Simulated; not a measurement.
H$_{5}$NSi···CH$_{5}$N

```xyz
14

Si   -1.0326   -0.4589   -1.3732
N    -0.8129   -1.6321   -0.1024
H     0.2897    0.2238   -1.6051
H    -2.0930    0.5058   -0.9153
H    -1.4915   -1.0233   -2.7013
H    -0.1719   -0.0964    1.0923
N     0.1785    0.8456    1.3476
C     1.5154    1.0738    0.8867
H    -1.6427   -2.1151    0.2592
H    -0.0332   -2.2936   -0.1930
H    -0.4837    1.5383    0.9773
H     1.8628    2.0937    1.1654
H     2.2212    0.3707    1.3836
H     1.6939    0.9677   -0.2219
```

Level of theory: RKS LDA/def2-SVP.

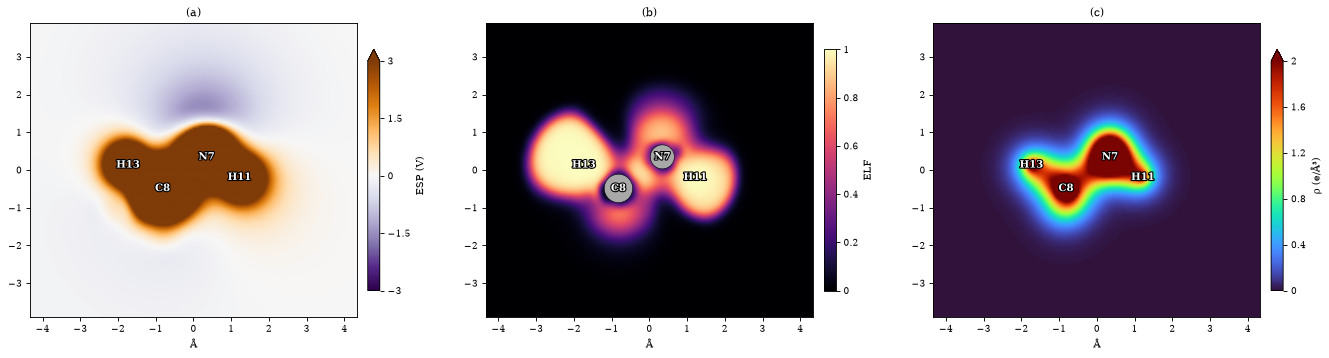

Figure 1. (a) electrostatic potential; (b) electron localisation function; (c) electron density on the plane of atoms N7, C8 and H13. Grey discs cover the atomic cores in the ELF map.

Question: Read the bonding off the picture.

Answer: The section cuts through N, C and H sites.
C–N (1.43 Å): the density is about 2 e/Å³ at the midpoint; the ELF peaks at about 0.90 between the atoms, as expected for a shared electron pair.
N–H (1.03 Å): the density is about 2.7 e/Å³ at the midpoint; the ELF climbs to about 1 towards the hydrogen, as it does in any bond to H; an ordinary covalent bond to hydrogen.
C–H (1.11 Å): ρ is about 1.9 e/Å³ halfway; the ELF climbs to about 1 towards the hydrogen (a covalent bond by its length).
Outside the dense part of the complex the potential is most negative (−1.5 V) near N7.

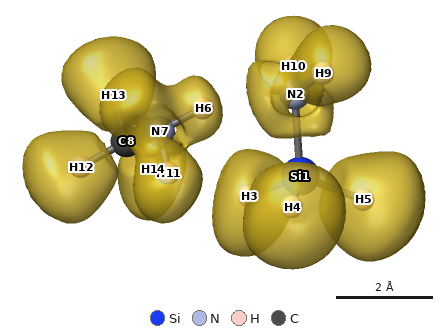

Figure 2. Isosurface of the electron localisation function at 0.75 (yellow), seen across its widest extent. Core shells and regions of very low density are left out.

Question: Identify the bonds, lone pairs and shells in this picture.

Answer: At this value the surface marks out six regions around hydrogen nuclei and two joined regions spread over several atoms (H, N), in which their bonds and any lone pairs are merged.


N2···H6 (2.05 Å): the ELF dips to about 0.15 between them; by its geometry a hydrogen bond between the two molecules, with no shared pair.

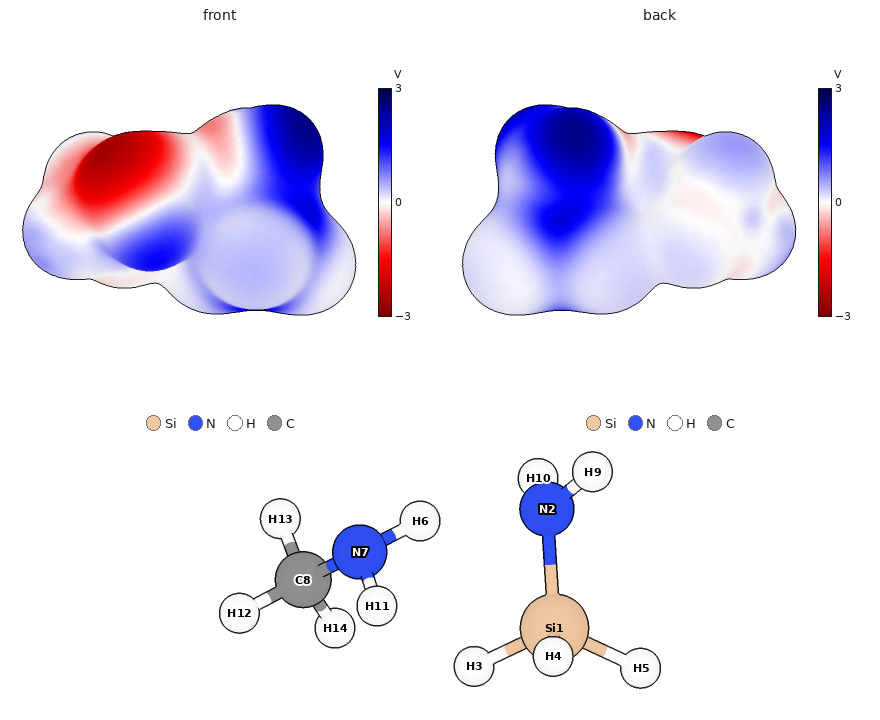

Figure 3. The molecular electrostatic potential painted on the density surface at 0.004 e/bohr³, seen from the front and from behind; the colour scale runs from red (negative) to blue (positive). The bare structure is drawn below in the same view.

Question: Which sites attract a positive test charge, and which a negative one?

Answer: A positive charge is drawn to the negative regions and a negative charge to the positive ones. The most negative region (about −2.5 V) lies over N7, the most positive (about +2.5 V) over H9 and H10. N7 is a likely acceptor of a hydrogen bond.

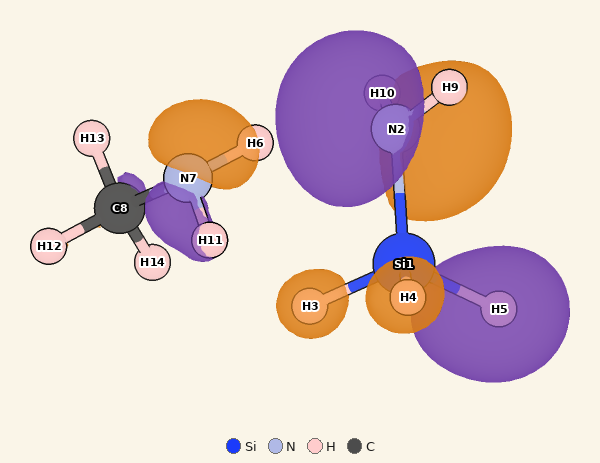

Figure 4. The HOMO−1 at ±0.1 Å⁻³ᐟ² (orange and purple are the two phases), seen across its widest extent.

Question: Describe this orbital and give its energy.

Answer: Its weight (Hirshfeld) is mainly on N2 (about 55 %), Si1 (about 10 %) and H5 (about 10 %). Its energy is −6.23 eV.

Time and hardware: the LDA/def2-SVP relaxation behind this (14 atoms in its input) took 6.6 s (wall time) on 2 threads of Intel Xeon 6975P-C (Granite Rapids), with a peak memory of 0.16 GiB. Command: `dft run input.yaml --threads 2 --pin off --max-ram 3072MiB --backend cpu --events-out ev --progress --plain --runs-dir out`. The host was shared, and the program was a development build.
